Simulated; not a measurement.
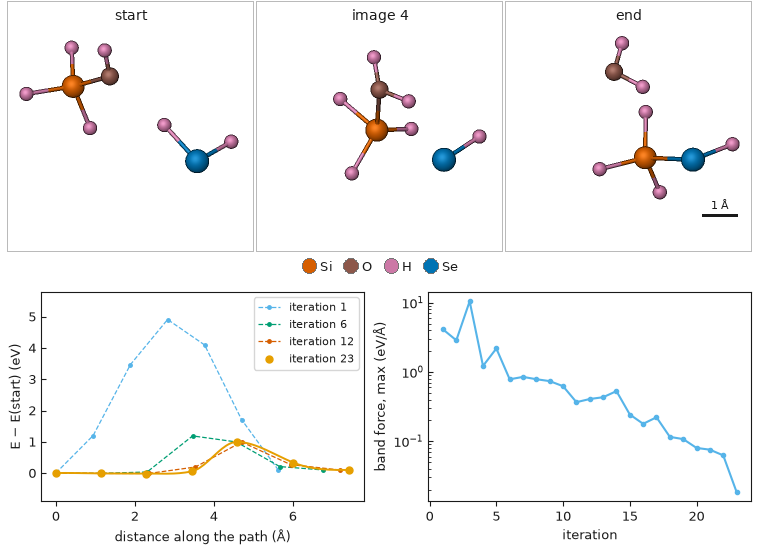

A search for the minimum-energy path of SiH₆SeO, made up of SiH₄O and H2Se by the nudged elastic band. Images are numbered from 0 (start) to 6 (end). The plot follows the band through its iterations. The picture is a ball-and-stick view, seen from a free direction.

Level of theory: RKS PBE0-D4/def2-SVP. Run with 5 movable images; climbing image.

Q: Judge this run.

A: The run is converged, with reservations. The band converged in 23 iterations. The largest component of the band force went from 4.1 to 0.019 eV/Å. The climbing image converged on the top of the path. The largest force component is 0.42 eV/Å at the start and 0.32 eV/Å at the end; unless such forces sit on atoms held in place, that end is no minimum, and the barrier measured from it can be far off. The first iteration put the highest image at 4.91 eV. The energy climbs by 1.00 eV to image 4 and then falls by 0.90 eV, so the end point sits at +0.10 eV. Image 2 lies below both ends, at −0.01 eV, so an end isn't at the bottom of its valley.

Limits of the set-up: the start holds two separate molecules, 2.2 Å apart at their closest, whose relative position is a soft coordinate.

The run behind this (9 atoms in its input) took 3.3 min of wall time on 4 threads of Arm Neoverse V1. The command was `dft run in.yaml --threads 4 --pin off --events-out ev --progress --plain --max-ram 9574MiB`. The host was shared with other jobs. The program was a development build.
